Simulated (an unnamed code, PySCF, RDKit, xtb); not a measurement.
# Solving AlSiNH6Cl+, step by step, part 3 of 3

Given the formula AlSiNH6Cl+ (charge +1) and nothing else, which arrangement of the atoms is the most stable in the gas at 298.15 K, and what are its properties?

xtb, the unnamed code and PySCF; isolated molecules. The steps go on from the part before.

## Step 16: Frequencies after a tight-binding relaxation (GFN2-xTB)

start.xyz reads:

```xyz
10
c568d
Al    -0.002278     1.055024    -1.942424
Cl    -0.308445    -0.393130    -3.380043
N      1.739394     0.740677    -1.107560
Si     2.075212    -1.035340    -0.535313
H      2.366054    -1.764243    -1.784179
H      3.209906    -0.921094     0.404207
H      0.798870    -1.418044     0.109261
H      1.860151     1.381673    -0.309815
H      2.490825     1.002774    -1.763225
H     -0.819141     2.238117    -1.359965
```

Launch:

```sh
$ xtb start.xyz --gfn 2 --ohess tight --chrg 1
```

The log of the run (excerpt; [...] marks lines left out):

```text
[...]
         ::                     SUMMARY                     ::
         :::::::::::::::::::::::::::::::::::::::::::::::::::::
         :: total energy             -13.026725318700 Eh    ::
         :: gradient norm              0.000131930415 Eh/a0 ::
         :: HOMO-LUMO gap              4.714181690396 eV    ::
         ::.................................................::
         :: SCC energy               -13.121651053893 Eh    ::
         :: -> isotropic ES            0.133240791407 Eh    ::
         :: -> anisotropic ES         -0.005054151786 Eh    ::
         :: -> anisotropic XC         -0.014657222644 Eh    ::
         :: -> dispersion             -0.005358023282 Eh    ::
         :: repulsion energy           0.094925735192 Eh    ::
         :: add. restraining           0.000000000000 Eh    ::
         :: total charge               1.000000000000 e     ::
         :::::::::::::::::::::::::::::::::::::::::::::::::::::
[...]
          | TOTAL ENERGY              -13.026725318716 Eh   |
          | TOTAL ENTHALPY            -12.959608285300 Eh   |
          | TOTAL FREE ENERGY         -13.001730916527 Eh   |
          | GRADIENT NORM               0.000132067754 Eh/α |
[...]
```

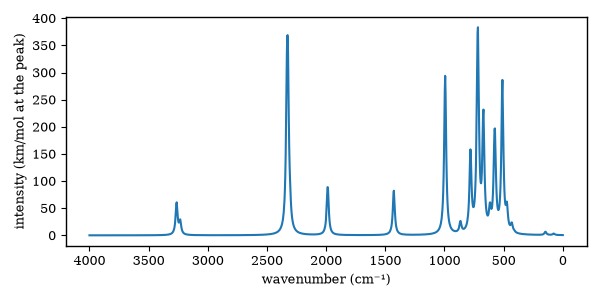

Harmonic infrared spectrum, unscaled, lines broadened by 10 cm⁻¹.

## Step 17: Electronic excitations (TD-B3LYP/def2-SVPD)

An in-house driver calls PySCF's response routines at TD-B3LYP/def2-SVPD; it has no typed input.

The log of the run:

```text
coarse grid: 9656 points
cycle   1  E = -1049.8914990619  dE =  2.223e-01  |g| = 3.730e-01  |ddm| = 3.704e+00
cycle   2  E = -1049.8829112392  dE =  8.588e-03  |g| = 4.303e-01  |ddm| = 1.326e+00
cycle   3  E = -1049.9357462236  dE = -5.283e-02  |g| = 5.183e-02  |ddm| = 6.903e-01
cycle   4  E = -1049.9365702395  dE = -8.240e-04  |g| = 8.253e-03  |ddm| = 1.217e-01
cycle   5  E = -1049.9365887433  dE = -1.850e-05  |g| = 4.099e-03  |ddm| = 2.033e-02
cycle   6  E = -1049.9365924507  dE = -3.707e-06  |g| = 1.374e-03  |ddm| = 7.198e-03
final grid: 78792 points
cycle   7  E = -1050.0543607758  dE = -1.305e-05  |g| = 1.631e-03  |ddm| = 3.931e-02
cycle   8  E = -1050.0543604339  dE =  3.419e-07  |g| = 2.113e-03  |ddm| = 5.468e-03
cycle   9  E = -1050.0543613977  dE = -9.639e-07  |g| = 2.831e-04  |ddm| = 2.706e-03
cycle  10  E = -1050.0543614175  dE = -1.976e-08  |g| = 6.682e-05  |ddm| = 5.865e-04
cycle  11  E = -1050.0543614188  dE = -1.278e-09  |g| = 1.544e-05  |ddm| = 1.224e-04
cycle  12  E = -1050.0543614188  dE = -5.548e-11  |g| = 5.933e-06  |ddm| = 2.890e-05
converged SCF energy = -1050.0543614188

Static polarisability (au): isotropic 66.643, principal 57.044 69.366 73.517

Singlet excitations
state   eV       nm        f      main configurations
  1   6.0293    205.6   0.00314   H->L 0.99
  2   6.6156    187.4   0.02573   H-1->L 0.87, H->L+1 0.09
  3   6.8063    182.2   0.05615   H->L+1 0.86
  4   6.9063    179.5   0.00511   H-2->L 0.61, H-1->L+1 0.32
  5   7.0203    176.6   0.03601   H-1->L+1 0.65, H-2->L 0.31
  6   7.4677    166.0   0.01407   H-3->L 0.81
  7   7.5979    163.2   0.00452   H-4->L 0.56, H-2->L+1 0.19
  8   7.6321    162.5   0.02574   H-4->L 0.36, H-2->L+1 0.36, H->L+2 0.17

Triplet excitations (Tamm-Dancoff, eV): 5.8124 5.9769 6.3878
```

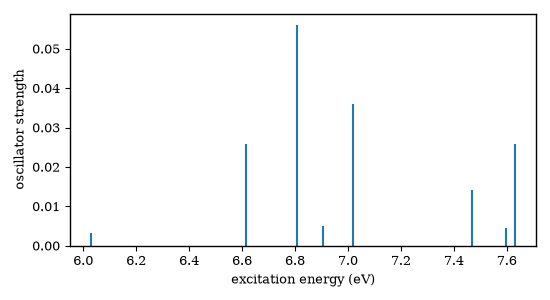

Vertical excitations as sticks.

The roots found:

```
excited state  energy (eV)  strength
            1        6.029    0.0031
            2        6.616    0.0257
            3        6.806    0.0561
            4        6.906    0.0051
            5        7.020    0.0360
            6        7.468    0.0141
            7        7.598    0.0045
            8        7.632    0.0257
```

## Step 18: NMR shieldings (GIAO PBE0/pcSseg-1)

An in-house driver calls PySCF's response routines at GIAO PBE0/pcSseg-1; it has no typed input.

The log of the run:

```text
coarse grid: 9656 points
cycle   1  E = -1049.7736688985  dE =  2.386e-01  |g| = 3.491e-01  |ddm| = 2.739e+00
cycle   2  E = -1049.7757233043  dE = -2.054e-03  |g| = 3.781e-01  |ddm| = 9.016e-01
cycle   3  E = -1049.8135687099  dE = -3.785e-02  |g| = 4.177e-02  |ddm| = 4.567e-01
cycle   4  E = -1049.8139416360  dE = -3.729e-04  |g| = 8.632e-03  |ddm| = 5.221e-02
cycle   5  E = -1049.8139545090  dE = -1.287e-05  |g| = 1.886e-03  |ddm| = 9.525e-03
cycle   6  E = -1049.8139553143  dE = -8.053e-07  |g| = 8.265e-04  |ddm| = 2.458e-03
final grid: 78792 points
cycle   7  E = -1049.8299711947  dE = -1.411e-05  |g| = 6.395e-03  |ddm| = 1.150e-02
cycle   8  E = -1049.8299636160  dE =  7.579e-06  |g| = 8.675e-03  |ddm| = 8.888e-03
cycle   9  E = -1049.8299789133  dE = -1.530e-05  |g| = 5.846e-04  |ddm| = 5.199e-03
cycle  10  E = -1049.8299789619  dE = -4.852e-08  |g| = 1.395e-04  |ddm| = 5.537e-04
cycle  11  E = -1049.8299789668  dE = -4.924e-09  |g| = 3.272e-05  |ddm| = 1.863e-04
cycle  12  E = -1049.8299789670  dE = -2.626e-10  |g| = 5.982e-06  |ddm| = 3.820e-05
converged SCF energy = -1049.8299789670

GIAO shielding tensors (ppm)
atom      isotropic    diamagn.    paramagn.     s11        s22        s33       span
  0 Al     385.889     794.410    -408.521    276.654    353.896    527.117    250.462
  1 Cl     871.070    1148.340    -277.270    677.328    922.313   1013.568    336.241
  2 N      234.553     323.729     -89.176    221.131    236.242    246.286     25.155
  3 Si     379.026     878.540    -499.514    346.807    371.156    419.115     72.308
  4 H       25.972      27.539      -1.567     22.155     25.645     30.116      7.962
  5 H       26.051      27.181      -1.130     22.348     24.169     31.635      9.287
  6 H       26.345      29.986      -3.641     22.834     25.435     30.766      7.933
  7 H       29.079      31.875      -2.796     22.225     24.457     40.554     18.328
  8 H       29.194      26.582       2.611     23.779     24.262     39.540     15.761
  9 H       25.997      27.146      -1.150     21.950     23.402     32.638     10.688
```

Isotropic shieldings (absolute, not shifts):

```
atoms  shielding (ppm)
  Al1            385.9
  Cl2            871.1
   N3            234.6
  Si4            379.0
   H5            25.97
   H6            26.05
   H7            26.34
   H8            29.08
   H9            29.19
  H10            26.00
```

## Step 19: One electron fewer at the same geometry (PBE0/def2-TZVPD)

input.yaml reads:

```yaml
crystal:
  periodic: [false, false, false]
  atoms:
    - {symbol: Al, position_ang: [-0.002278, 1.055024, -1.942424]}
    - {symbol: Cl, position_ang: [-0.308445, -0.393130, -3.380043]}
    - {symbol: "N", position_ang: [1.739394, 0.740677, -1.107560]}
    - {symbol: Si, position_ang: [2.075212, -1.035340, -0.535313]}
    - {symbol: H, position_ang: [2.366054, -1.764243, -1.784179]}
    - {symbol: H, position_ang: [3.209906, -0.921094, 0.404207]}
    - {symbol: H, position_ang: [0.798870, -1.418044, 0.109261]}
    - {symbol: H, position_ang: [1.860151, 1.381673, -0.309815]}
    - {symbol: H, position_ang: [2.490825, 1.002774, -1.763225]}
    - {symbol: H, position_ang: [-0.819141, 2.238117, -1.359965]}
basis:
  gaussian:
    orbitals: def2-TZVPD
total_charge: 2
magnetization:
  spin_polarized: true
  initial_magnetization: 1
hamiltonian:
  xc: {name: PBE0}
```

Launch:

```sh
$ dft run input.yaml --threads 2 --pin off --max-ram 4350MiB --events-out events.jsonl --progress --plain --runs-dir runs
```

The log of the run (excerpt; [...] marks lines left out):

```text
Warning: RAYON_NUM_THREADS=2 ignored (pool sized by the plan → 2); use --threads N
Functional definition: PBE0
  name "PBE0"
[...]
1383 factors; their error is unknown
[...]
mean field -28554.25045950 eV, -1049.3493496205 hartree, gradient 1.1e-5 eV, S^2 0.758495; 8 other end points of the search recorded, 0 dependent functions left out
reference -28554.25049549 eV, -1049.3493509431 hartree; 28, 27 occupied and 195, 196 virtual orbitals, 1383 factors
Total energy: -28554.25049549 eV, -1049.3493509431 hartree
```

Wall time 27 s (2 threads of Intel Xeon 6975P-C (Granite Rapids), shared host); peak memory 1.1 GiB.

Difference from the parent: 15.95 eV.

## Step 20: One electron more at the same geometry (PBE0/def2-TZVPD)

Edit input.yaml of step 19 so:

```diff
@@ -16,3 +16,2 @@
     orbitals: def2-TZVPD
-total_charge: 2
 magnetization:
@@ -22 +21,3 @@
   xc: {name: PBE0}
+scf:
+  lower_state_search: "off"
```

Launch:

```sh
$ dft run input.yaml --threads 2 --pin off --max-ram 4350MiB --events-out events.jsonl --progress --plain --runs-dir runs
```

The log of the run (excerpt; [...] marks lines left out):

```text
Warning: RAYON_NUM_THREADS=2 ignored (pool sized by the plan → 2); use --threads N
Functional definition: PBE0
  name "PBE0"
[...]
1383 factors; their error is unknown
[...]
mean field -28574.74913818 eV, -1050.1026621675 hartree, gradient 2.9e-6 eV, S^2 0.756957; 0 other end points of the search recorded, 0 dependent functions left out
reference -28574.74919247 eV, -1050.1026641628 hartree; 29, 28 occupied and 194, 195 virtual orbitals, 1383 factors
Total energy: -28574.74919247 eV, -1050.1026641628 hartree
Checks for a lower state left out: stability, starts, cluster_reference, orbital_swaps, neighbouring_geometries, increment
```

Run time: 6.6 s. Hardware: 2 threads of Intel Xeon 6975P-C (Granite Rapids), shared host; peak memory 0.82 GiB.

Parent less the species with the added electron: 4.54 eV.

## Step 21: The triplet at the same geometry (PBE0/def2-TZVPD)

Edit input.yaml of step 20 so:

```diff
@@ -16,8 +16,7 @@
     orbitals: def2-TZVPD
+total_charge: 1
 magnetization:
   spin_polarized: true
-  initial_magnetization: 1
+  initial_magnetization: 2
 hamiltonian:
-  xc: {name: PBE0}
-scf:
-  lower_state_search: "off"
+  xc: pbe0
```

Launch:

```sh
$ dft run input.yaml --threads 2 --pin off --max-ram 4350MiB --events-out events.jsonl --progress --plain --runs-dir runs
```

The log of the run (excerpt; [...] marks lines left out):

```text
Warning: RAYON_NUM_THREADS=2 ignored (pool sized by the plan → 2); use --threads N
Functional definition: PBE0
  name "PBE0"
[...]
1383 factors; their error is unknown
[...]
mean field -28564.25754904 eV, -1049.7171033782 hartree, gradient 1.3e-5 eV, S^2 2.008379; 6 other end points of the search recorded, 0 dependent functions left out
reference -28564.25759486 eV, -1049.7171050620 hartree; 29, 27 occupied and 194, 196 virtual orbitals, 1383 factors
Total energy: -28564.25759486 eV, -1049.7171050620 hartree
```

Run time: 21 s. Hardware: 2 threads of Intel Xeon 6975P-C (Granite Rapids), shared host; peak memory 1.1 GiB.

It lies 5.95 eV above the singlet.

## Step 22: Results

This closing draws on all 3 parts.

| quantity | value |
| --- | --- |
| lowest structure found | [SiH3][NH2+][AlH][Cl], singlet, C1 |
| next finalist | [NH3+][Al]([SiH3])[Cl], singlet, 5.0 kcal/mol higher in G |
| share at equilibrium, among the finalists | 100.0 % |
| funnel | 36 starts, 27 minima at GFN2-xTB, 16 screening runs, 1 rescued, 6 relaxed, 2 ranked |
| harmonic wavenumbers, lowest and highest (B3LYP-D3(BJ)/def2-SVP) | 29 and 3462 cm⁻¹ |
| rotational constants, same geometry | 0.1751, 0.05888, 0.0467 cm⁻¹ |
| HOMO energy (PBE0/def2-TZVPD) | -13.77 eV |
| LUMO energy (PBE0/def2-TZVPD) | -6.09 eV |
| HOMO–LUMO gap (PBE0/def2-TZVPD) | 7.68 eV |
| lowest excitation (TD-B3LYP/def2-SVPD) | 6.03 eV (f = 0.003) |
| strongest of the states computed, same level | 6.81 eV (f = 0.056) |
| lowest triplet excitation, same level, Tamm-Dancoff | 5.81 eV |
| vertical ionisation energy | 15.95 eV |
| vertical recombination energy (electron added) | 4.54 eV |
| vertical triplet less singlet | +5.95 eV |

What this shows: `[SiH3][NH2+][AlH][Cl]` comes out lowest. The margin of 5.0 kcal/mol over the next finalist is beyond the usual error of the last level; it says nothing of structures that weren't ranked. GFN2-xTB, HF/STO-3G, r2SCAN-D4/def2-SVP, B3LYP-D3(BJ)/def2-SVP, HF/def2-SVP and MP2/def2-SVP already put its bonding pattern lowest among the structures in one piece. 2 minima inside the window were never screened. The search is not exhaustive (a finite list of starts, one conformer a finalist), so a lower isomer can't be ruled out. Patterns outside the rules of the enumeration were met only by chance.
